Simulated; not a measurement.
# Single-point calculation, with input and output: TmGa₃

TmGa₃ (4 atoms in the cell), computed with DFT, PBE, plane waves, PAW, Ueff = 6 eV on Tm f.

The structure was built on a prototype by a generator; it need not be a known phase. The run did not end well. Figures and captions count atoms from 1; the log counts them from 0 in places.

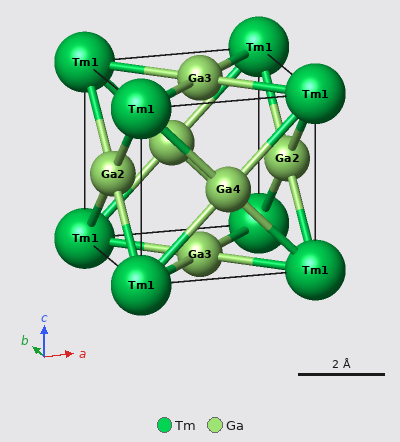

The input geometry (ball-and-stick view of the cell of the calculation, seen slightly off an axis; atoms are numbered from 1 in the order of the input).

Outcome

- outcome: stopped at the time limit
- space group (tolerance 0.01 Å): Pm-3m (221)
- hardware: 2 threads of Arm Neoverse V2, 24 GiB of memory available, shared host
- wall time: 73 s (CPU time 2.4 min)
- peak memory: 0.76 GiB

What went wrong

Settings chosen away from the usual ones: kpoints.mp_grid.grid = [12, 12, 12]. The run was cut off by its time limit, so the output is incomplete.

The input
```yaml
crystal:
  lattice:
    - [4.3015553871, 0.0, 0.0]
    - [0.0, 4.3015553871, 0.0]
    - [0.0, 0.0, 4.3015553871]
  atoms:
    - { symbol: Tm, position: [0.0, 0.0, 0.0], spin: 2.0 }
    - { symbol: Ga, position: [0.0, 0.5, 0.5] }
    - { symbol: Ga, position: [0.5, 0.5, 0.0] }
    - { symbol: Ga, position: [0.5, 0.0, 0.5] }
basis:
  ecutwfc: 420
  ecutrho_ratio: 4
kpoints:
  mp_grid: { grid: [12, 12, 12] }
hamiltonian:
  xc: pbe
  hubbard: { sites: [{ species: Tm, l: f, u_eff: 6.0 }] }
scf:
  occupations: { method: gaussian, width: 0.05 }
output:
  forces: true
  stress: true
magnetization:
  spin_polarized: true
```

Command:
```bash
dft run input.yaml --threads 2 --pin off --max-ram 2662MiB --backend cpu --events-out ev --progress --plain --runs-dir out
```

What the program printed
```
Tm: projections on atomic orbitals take those of the free atom [Kr 4d10] 4f13 5s2 5p6 5d0 6s2, of charge +0.00 (hamiltonian.pseudopotentials.projection_atoms); the dataset's partial waves leave at most 2.0e-4 of an orbital's norm unspanned inside its sphere
Ga: projections on atomic orbitals take those of the free atom [Ar] 3d10 4s2 4p1, of charge +0.00 (hamiltonian.pseudopotentials.projection_atoms); the dataset's partial waves leave at most 1.1e-6 of an orbital's norm unspanned inside its sphere
Engine: dft, aarch64-unknown-linux-gnu
Pseudopotentials: kind: paw
Pseudopotential: Tm, paw, valence charge 23, recommended cutoff 420 eV (normal), Tm.paw
Pseudopotential: Ga, paw, valence charge 13, recommended cutoff 420 eV (normal), Ga.paw
Functional definition: PBE
  parameter kappa = 0.804
  parameter beta = 0.06672455060314922
  exchange = pbe_x(kappa = kappa, mu = beta*pi^2/3)
  correlation = pbe_c(beta = beta)
Crystal: 4 atoms, lattice volume = 79.593 Å³
Basis set: ecut = 420 eV, 1551 PW (Γ), exchange–correlation on 60×60×60 points (8 copies of the dense FFT grid, shifted against one another)
Bands: 40, of which v1, the nominal top of the filled ones, is band 31 counted from 1 (30 counted from 0)
Symmetry: 48 space group operations
Space group: Pm-3m (ITA 221), of the structure as read, at distance tolerance 4.3e-5 Å
Magnetic group: BNS 221.92 (UNI 1594), of the structure as read, at distance tolerance 4.3e-5 Å
k-points: 84 of 1728
Non-local potential: Tm, projectors of the file, l = 0: 3, l = 1: 2, l = 2: 2, l = 3: 3
Non-local potential: Ga, projectors of the file, l = 0: 2, l = 1: 2, l = 2: 3, l = 3: 1
PAW form: soft (Blöchl's): semilocal exchange-correlation on the pseudo side does not see the compensation charge
PAW one-centre angular grid: Tm, 590 points (default); XC on 64 Gauss nodes
PAW one-centre angular grid: Ga, 590 points (default); XC on 64 Gauss nodes
Initial density: superposition of atomic densities (chi_scale 0.1, normalization cell, long waves kept (reshape's long-wave potential 0.00 eV rms))
Initial wavefunctions: pseudopotential atomic-orbital guess
Functional: x = pbe(κ = 0.804, μ = 0.2195149727645171), c = pbe(β = 0.06672455060314922)
SCF iter   1: F=—  HF=-24262.049323 eV  |F-HF|=—  |Δ(HF+E_count)|=         —  Δρ=3.50e-2 (↑3.50e-2 ↓2.58e-2)  dr2=3.41e0  dr2_m=2.24e-1  M=1.707 μB ∫|m|=1.759 μB  β_m=0.30  ethr=3.10e-3  ⟨swp⟩=5.5  Hψ=25465  notcnv=0  defer=9
preconditioner: auto → Kerker (q_TF=auto, 2.617 Å⁻¹)  [metal: Δε(μ)=0.023 eV  Ē_g=14.360 eV  σ=0.050 eV  W_gap=0.25  n_scr=26 (ndim 8)  ℏωp=32.2 eV  f_vac=0.000  D(μ)=1.40/eV (n_scr^D=6)]
spin=Collinear: Kerker preconditioning applied to the charge; magnetization (m = ρ↑ − ρ↓) channel mixes plain (no charge-response kernel on spin).
SCF iter   2: F=—  HF=-24261.353838 eV  |F-HF|=—  |Δ(HF+E_count)|=   6.95e-1  Δρ=2.38e-2 (↑2.38e-2 ↓1.63e-2)  dr2=1.53e0  dr2_m=4.03e-2  M=1.792 μB ∫|m|=1.819 μB  β_m=0.49  ethr=3.10e-3  ⟨swp⟩=2.5  Hψ=11464  notcnv=0
SCF iter   3: F=—  HF=-24261.114422 eV  |F-HF|=—  |Δ(HF+E_count)|=   2.39e-1  Δρ=1.74e-2 (↑7.75e-3 ↓1.74e-2)  dr2=3.67e-1  dr2_m=2.98e-2  M=1.942 μB ∫|m|=1.962 μB  β_m=0.74  ethr=2.46e-3  ⟨swp⟩=2.0  Hψ=9816  notcnv=0
SCF iter   4: F=—  HF=-24261.213969 eV  |F-HF|=—  |Δ(HF+E_count)|=   9.95e-2  Δρ=1.27e-2 (↑3.52e-3 ↓1.27e-2)  dr2=1.38e-1  dr2_m=2.32e-2  M=2.022 μB ∫|m|=2.041 μB  β_m=0.87  ethr=5.92e-4  ⟨swp⟩=2.2  Hψ=14569  notcnv=0
SCF iter   5: F=—  HF=-24261.222124 eV  |F-HF|=—  |Δ(HF+E_count)|=   8.15e-3  Δρ=2.58e-3 (↑1.76e-3 ↓2.58e-3)  dr2=8.47e-3  dr2_m=2.30e-4  M=2.035 μB ∫|m|=2.056 μB  β_m=0.83  ethr=2.22e-4  ⟨swp⟩=3.2  Hψ=14416  notcnv=0  defer=2
SCF iter   6: F=—  HF=-24261.221508 eV  |F-HF|=—  |Δ(HF+E_count)|=   6.16e-4  Δρ=2.33e-3 (↑9.59e-4 ↓2.33e-3)  dr2=3.19e-3  dr2_m=1.69e-3  M=2.021 μB ∫|m|=2.044 μB  β_m=0.79  ethr=1.37e-5  ⟨swp⟩=3.0  Hψ=16548  notcnv=0
SCF iter   7: F=—  HF=-24261.233831 eV  |F-HF|=—  |Δ(HF+E_count)|=   1.23e-2  Δρ=3.66e-3 (↑4.60e-4 ↓3.66e-3)  dr2=9.40e-3  dr2_m=2.65e-3  M=1.994 μB ∫|m|=2.018 μB  β_m=0.89  ethr=5.15e-6  ⟨swp⟩=2.0  Hψ=11421  notcnv=0
SCF iter   8: F=—  HF=-24261.242069 eV  |F-HF|=—  |Δ(HF+E_count)|=   8.24e-3  Δρ=1.15e-3 (↑1.47e-4 ↓1.15e-3)  dr2=1.14e-3  dr2_m=2.31e-4  M=1.972 μB ∫|m|=1.996 μB  β_m=0.95  ethr=5.15e-6  ⟨swp⟩=2.9  Hψ=14543  notcnv=0
SCF iter   9: F=—  HF=-24261.243212 eV  |F-HF|=—  |Δ(HF+E_count)|=   1.14e-3  Δρ=1.54e-4 (↑5.88e-5 ↓1.54e-4)  dr2=4.76e-5  dr2_m=5.00e-6  M=1.965 μB ∫|m|=1.989 μB  β_m=0.97  ethr=1.84e-6  ⟨swp⟩=2.0  Hψ=13254  notcnv=0
```

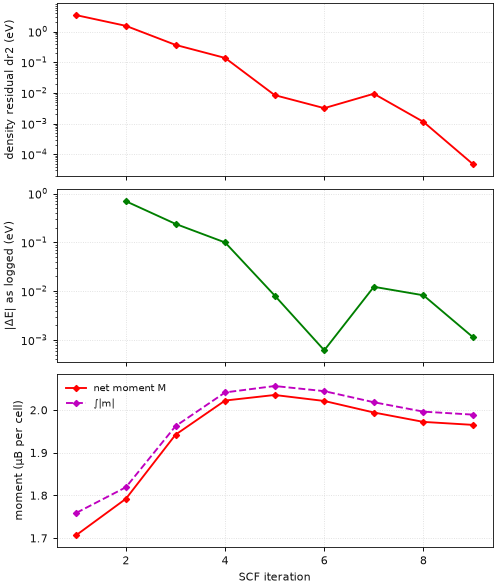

Convergence of the self-consistent field: density residual dr2, size of the energy change and magnetic moment against the SCF iteration. The run ended after 9 iterations. The net moment goes from 1.7 to 2.0 μB per cell.
